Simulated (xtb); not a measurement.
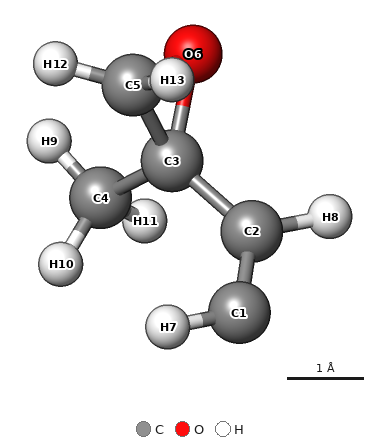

The structure as given in the input (ball-and-stick view, seen at a tilt; atoms are numbered from 1 in the order of the input). Bond lengths as drawn: C–C 1.34 to 1.59 Å, C–H 1.04 to 1.14 Å and C–O 1.45 Å.

# C$_{5}$H$_{7}$O (charge −1): geometry relaxation (part 1 of 4)

System: C$_{5}$H$_{7}$O, charge −1.
Method: GFN2-xTB (xtb 6.7.1).

## Output
```
* xtb version 6.7.1
   ID    Z sym.   atoms
    1    6 C      1-5
    2    8 O      6
    3    1 H      7-13

           -------------------------------------------------
          |                Calculation Setup                |
           -------------------------------------------------

          program call               : xtb input.xyz -c -1 --ohess
          coordinate file            : input.xyz
          omp threads                :                     1

           -------------------------------------------------
          |                 G F N 2 - x T B                 |
           -------------------------------------------------

      * Hamiltonian:
        H0-scaling (s, p, d)           1.850000    2.230000    2.230000
        zeta-weighting                 0.500000
      * Dispersion:
        s8                             2.700000
        a1                             0.520000
        a2                             5.000000
        s9                             5.000000
      * Repulsion:
        kExp                           1.500000    1.000000
        rExp                           1.000000
      * Coulomb:
        alpha                          2.000000
        third order                    shell-resolved
        anisotropic                    true
        a3                             3.000000
        a5                             4.000000
        cn-shift                       1.200000
        cn-exp                         4.000000
        max-rad                        5.000000

          ...................................................
          :                      SETUP                      :
          :.................................................:
          :  # basis functions                  31          :
          :  # atomic orbitals                  31          :
          :  # shells                           19          :
          :  # electrons                        34          :
          :  max. iterations                   250          :
          :  Hamiltonian                  GFN2-xTB          :
          :  restarted?                      false          :
          :  GBSA solvation                  false          :
          :  PC potential                    false          :
          :  electronic temp.          300.0000000     K    :
          :  accuracy                    1.0000000          :
          :  -> integral cutoff          0.2500000E+02      :
          :  -> integral neglect         0.1000000E-07      :
          :  -> SCF convergence          0.1000000E-05 Eh   :
          :  -> wf. convergence          0.1000000E-03 e    :
          :  Broyden damping             0.4000000          :
          :  net charge                         -1          :
          :  unpaired electrons                  0          :
          ...................................................

 iter      E             dE          RMSdq      gap      omega  full diag
   1    -18.4837503 -0.184838E+02  0.477E+00    3.62       0.0  T
   2    -18.5652666 -0.815163E-01  0.327E+00    2.99       1.0  T
   3    -18.5817816 -0.165151E-01  0.172E+00    3.39       1.0  T
   4    -18.5845442 -0.276257E-02  0.846E-01    3.10       1.0  T
   5    -18.5881693 -0.362513E-02  0.149E-01    3.21       1.0  T
   6    -18.5882103 -0.409522E-04  0.937E-02    3.21       1.0  T
   7    -18.5882306 -0.202873E-04  0.323E-02    3.22       1.0  T
   8    -18.5882349 -0.428901E-05  0.900E-03    3.22       3.1  T
   9    -18.5882351 -0.283254E-06  0.295E-03    3.22       9.4  T
  10    -18.5882351 -0.464135E-08  0.174E-03    3.22      16.0  T
  11    -18.5882352 -0.140829E-07  0.223E-04    3.22     124.1  T
  12    -18.5882352 -0.135408E-09  0.137E-04    3.22     202.8  T

   *** convergence criteria satisfied after 12 iterations ***

         #    Occupation            Energy/Eh            Energy/eV
      -------------------------------------------------------------
         1        2.0000           -0.5248975             -14.2832
       ...           ...                  ...                  ...
        11        2.0000           -0.2875803              -7.8255
        12        2.0000           -0.2767825              -7.5316
        13        2.0000           -0.2542542              -6.9186
        14        2.0000           -0.2296257              -6.2484
        15        2.0000           -0.1905904              -5.1862
        16        2.0000           -0.1233344              -3.3561
        17        2.0000           -0.0531049              -1.4451 (HOMO)
        18                          0.0652947               1.7768 (LUMO)
        19                          0.0759521               2.0668
        20                          0.1984600               5.4004
        21                          0.2114809               5.7547
        22                          0.2807736               7.6402
       ...                                ...                  ...
        31                          0.8217254              22.3603
      -------------------------------------------------------------
                  HL-Gap            0.1183996 Eh            3.2218 eV
             Fermi-level            0.0060949 Eh            0.1659 eV

 SCC (total)                   0 d,  0 h,  0 min,  0.009 sec
 SCC setup                      ...        0 min,  0.000 sec (  1.217%)
 Dispersion                     ...        0 min,  0.000 sec (  0.981%)
 classical contributions        ...        0 min,  0.000 sec (  0.152%)
 integral evaluation            ...        0 min,  0.001 sec ( 11.347%)
 iterations                     ...        0 min,  0.005 sec ( 56.105%)
 molecular gradient             ...        0 min,  0.002 sec ( 28.611%)
 printout                       ...        0 min,  0.000 sec (  1.411%)

         :::::::::::::::::::::::::::::::::::::::::::::::::::::
         ::                     SUMMARY                     ::
         :::::::::::::::::::::::::::::::::::::::::::::::::::::
         :: total energy             -18.366491440353 Eh    ::
         :: gradient norm              0.118037683807 Eh/a0 ::
         :: HOMO-LUMO gap              3.221816751991 eV    ::
         ::.................................................::
         :: SCC energy               -18.588221131060 Eh    ::
         :: -> isotropic ES            0.153618504225 Eh    ::
         :: -> anisotropic ES          0.008776663974 Eh    ::
         :: -> anisotropic XC          0.005823891469 Eh    ::
         :: -> dispersion             -0.009045800974 Eh    ::
         :: repulsion energy           0.221729690707 Eh    ::
         :: add. restraining           0.000000000000 Eh    ::
         :: total charge              -1.000000000000 e     ::
         :::::::::::::::::::::::::::::::::::::::::::::::::::::

      -----------------------------------------------------------
     |                   =====================                   |
     |                        A N C O P T                        |
     |                   =====================                   |
     |               Approximate Normal Coordinate               |
     |                Rational Function Optimizer                |
      -----------------------------------------------------------

          ...................................................
          :                      SETUP                      :
          :.................................................:
          :   optimization level            normal          :
          :   max. optcycles                   200          :
          :   ANC micro-cycles                  20          :
          :   degrees of freedom                33          :
          :.................................................:
          :   RF solver                   davidson          :
          :   write xtbopt.log                true          :
          :   linear?                        false          :
          :   energy convergence         0.5000000E-05 Eh   :
          :   grad. convergence          0.1000000E-02 Eh/α :
          :   maximum RF displ.          1.0000000          :
          :   Hlow (freq-cutoff)         0.1000000E-01      :
          :   Hmax (freq-cutoff)         5.0000000          :
          :   S6 in model hess.         20.0000000          :
          ...................................................

generating ANC from exact Hessian ...
Using Lindh-Hessian (1995)
 Shifting diagonal of input Hessian by    5.9603275586606200E-003
 Lowest  eigenvalues of input Hessian
    0.000000    0.000000    0.000000    0.000000    0.000000    0.000000
    0.010000    0.014269    0.016144    0.016806    0.019515    0.028286
    0.040740    0.046397    0.055100    0.062966    0.073477    0.079864
 Highest eigenvalues
    1.132090    1.222769    1.250510    1.336157    1.652281    1.834552

........................................................................
.............................. CYCLE    1 ..............................
........................................................................

 iter      E             dE          RMSdq      gap      omega  full diag
   1    -18.5882352 -0.185882E+02  0.172E-05    3.22       0.0  T
   2    -18.5882352 -0.436984E-12  0.114E-05    3.22    2426.3  T
   3    -18.5882352 -0.902389E-12  0.610E-06    3.22    4544.8  T
     SCC iter.                  ...        0 min,  0.001 sec
     gradient                   ...        0 min,  0.002 sec
 * total energy  :   -18.3664914 Eh     change       -0.1863398E-09 Eh
   gradient norm :     0.1180379 Eh/α   predicted     0.0000000E+00 (-100.00%)
   displ. norm   :     0.2948554 α      lambda       -0.1943034E-01
   maximum displ.:     0.1432898 α      in ANC's #20, #4, #7, ...

........................................................................
.............................. CYCLE    2 ..............................
........................................................................

 iter      E             dE          RMSdq      gap      omega  full diag
   1    -18.6001047 -0.186001E+02  0.496E-01    3.56       0.0  T
   2    -18.6001905 -0.857268E-04  0.285E-01    3.56       1.0  T
   3    -18.6001720  0.184569E-04  0.822E-02    3.56       1.0  T
   4    -18.6002155 -0.434955E-04  0.275E-02    3.57       1.0  T
   5    -18.6002160 -0.520012E-06  0.247E-02    3.56       1.1  T
   6    -18.6002192 -0.319819E-05  0.837E-03    3.57       3.3  T
   7    -18.6002193 -0.999648E-07  0.162E-03    3.57      17.1  T
   8    -18.6002193 -0.244156E-08  0.515E-04    3.57      53.9  T
   9    -18.6002193 -0.349544E-09  0.168E-04    3.57     165.2  T
     SCC iter.                  ...        0 min,  0.003 sec
     gradient                   ...        0 min,  0.003 sec
 * total energy  :   -18.3792210 Eh     change       -0.1272957E-01 Eh
   gradient norm :     0.0490404 Eh/α   predicted    -0.1055980E-01 ( -17.05%)
   displ. norm   :     0.1901223 α      lambda       -0.5215448E-02
   maximum displ.:     0.0869511 α      in ANC's #12, #5, #20, ...

........................................................................
.............................. CYCLE    3 ..............................
........................................................................

 iter      E             dE          RMSdq      gap      omega  full diag
   1    -18.6050138 -0.186050E+02  0.276E-01    3.80       0.0  T
   2    -18.6050671 -0.533556E-04  0.164E-01    3.79       1.0  T
   3    -18.6050595  0.767373E-05  0.620E-02    3.81       1.0  T
   4    -18.6050811 -0.216084E-04  0.327E-02    3.80       1.0  T
   5    -18.6050850 -0.393660E-05  0.135E-02    3.80       2.1  T
   6    -18.6050856 -0.605283E-06  0.686E-03    3.80       4.0  T
   7    -18.6050857 -0.128965E-06  0.174E-03    3.81      15.9  T
   8    -18.6050857 -0.234393E-08  0.431E-04    3.81      64.4  T
   9    -18.6050857 -0.162832E-09  0.566E-05    3.81     490.1  T
     SCC iter.                  ...        0 min,  0.003 sec
     gradient                   ...        0 min,  0.002 sec
 * total energy  :   -18.3818511 Eh     change       -0.2630048E-02 Eh
   gradient norm :     0.0104710 Eh/α   predicted    -0.2701983E-02 (   2.74%)
   displ. norm   :     0.1075135 α      lambda       -0.4414115E-03
   maximum displ.:     0.0645014 α      in ANC's #4, #5, #3, ...

........................................................................
.............................. CYCLE    4 ..............................
........................................................................

 iter      E             dE          RMSdq      gap      omega  full diag
   1    -18.6032681 -0.186033E+02  0.108E-01    3.80       0.0  T
   2    -18.6032699 -0.176996E-05  0.640E-02    3.80       1.0  T
   3    -18.6032685  0.145617E-05  0.133E-02    3.81       2.1  T
   4    -18.6032701 -0.164867E-05  0.505E-03    3.80       5.5  T
   5    -18.6032703 -0.205268E-06  0.154E-03    3.80      18.0  T
   6    -18.6032703 -0.241623E-08  0.636E-04    3.81      43.6  T
   7    -18.6032703 -0.415294E-09  0.205E-04    3.81     135.6  T
     SCC iter.                  ...        0 min,  0.003 sec
     gradient                   ...        0 min,  0.002 sec
 * total energy  :   -18.3821040 Eh     change       -0.2529889E-03 Eh
   gradient norm :     0.0051472 Eh/α   predicted    -0.2232563E-03 ( -11.75%)
   displ. norm   :     0.0468801 α      lambda       -0.8056840E-04
   maximum displ.:     0.0232376 α      in ANC's #3, #4, #2, ...

........................................................................
.............................. CYCLE    5 ..............................
........................................................................

 iter      E             dE          RMSdq      gap      omega  full diag
   1    -18.6027116 -0.186027E+02  0.451E-02    3.80       0.0  T
   2    -18.6027119 -0.310290E-06  0.269E-02    3.80       1.0  T
   3    -18.6027119  0.102315E-07  0.241E-03    3.80      11.5  T
   4    -18.6027119 -0.383731E-07  0.967E-04    3.80      28.7  T
   5    -18.6027119 -0.650732E-08  0.581E-04    3.80      47.8  T
     SCC iter.                  ...        0 min,  0.002 sec
     gradient                   ...        0 min,  0.002 sec
 * total energy  :   -18.3821529 Eh     change       -0.4887146E-04 Eh
   gradient norm :     0.0023310 Eh/α   predicted    -0.4037149E-04 ( -17.39%)
   displ. norm   :     0.0330303 α      lambda       -0.1929480E-04
   maximum displ.:     0.0231385 α      in ANC's #2, #1, #4, ...

........................................................................
.............................. CYCLE    6 ..............................
........................................................................

 iter      E             dE          RMSdq      gap      omega  full diag
   1    -18.6029548 -0.186030E+02  0.229E-02    3.80       0.0  T
   2    -18.6029549 -0.857335E-07  0.135E-02    3.80       2.1  T
   3    -18.6029549 -0.677314E-09  0.131E-03    3.80      21.2  T
   4    -18.6029549 -0.608864E-08  0.488E-04    3.80      56.8  T
   5    -18.6029549 -0.156152E-08  0.355E-04    3.80      78.2  T
     SCC iter.                  ...        0 min,  0.002 sec
     gradient                   ...        0 min,  0.002 sec
 * total energy  :   -18.3821664 Eh     change       -0.1353085E-04 Eh
   gradient norm :     0.0012114 Eh/α   predicted    -0.9656661E-05 ( -28.63%)
   displ. norm   :     0.0671315 α      lambda       -0.1461312E-04
   maximum displ.:     0.0529473 α      in ANC's #2, #1, #3, ...

........................................................................
.............................. CYCLE    7 ..............................
........................................................................

 iter      E             dE          RMSdq      gap      omega  full diag
   1    -18.6035004 -0.186035E+02  0.366E-02    3.80       0.0  T
   2    -18.6035006 -0.154767E-06  0.215E-02    3.80       1.3  T
   3    -18.6035004  0.185836E-06  0.476E-03    3.80       5.8  T
   4    -18.6035006 -0.213850E-06  0.128E-03    3.80      21.7  T
   5    -18.6035006 -0.138408E-07  0.644E-04    3.80      43.0  T
   6    -18.6035006 -0.802910E-09  0.277E-04    3.80     100.2  T
     SCC iter.                  ...        0 min,  0.002 sec
     gradient                   ...        0 min,  0.002 sec
 * total energy  :   -18.3821765 Eh     change       -0.1006261E-04 Eh
   gradient norm :     0.0017084 Eh/α   predicted    -0.7319352E-05 ( -27.26%)
   displ. norm   :     0.0445873 α      lambda       -0.8648458E-05
   maximum displ.:     0.0310670 α      in ANC's #2, #1, #4, ...

........................................................................
.............................. CYCLE    8 ..............................
........................................................................

 iter      E             dE          RMSdq      gap      omega  full diag
   1    -18.6036513 -0.186037E+02  0.310E-02    3.80       0.0  T
   2    -18.6036513 -0.341129E-07  0.183E-02    3.80       1.5  T
   3    -18.6036513  0.847250E-08  0.158E-03    3.80      17.5  T
   4    -18.6036513 -0.172462E-07  0.635E-04    3.80      43.7  T
   5    -18.6036513 -0.192413E-08  0.367E-04    3.80      75.6  T
     SCC iter.                  ...        0 min,  0.002 sec
     gradient                   ...        0 min,  0.002 sec
 * total energy  :   -18.3821842 Eh     change       -0.7731038E-05 Eh
   gradient norm :     0.0014696 Eh/α   predicted    -0.4328274E-05 ( -44.01%)
   displ. norm   :     0.0481292 α      lambda       -0.9120375E-05
   maximum displ.:     0.0331897 α      in ANC's #1, #2, #5, ...
```

Cost: the xtb run behind this (13 atoms in its input) took 0.6 s (wall time) on one thread of Arm Neoverse N1. Command: `xtb input.xyz -c -1 --ohess > out.txt`. The host was shared with other jobs.
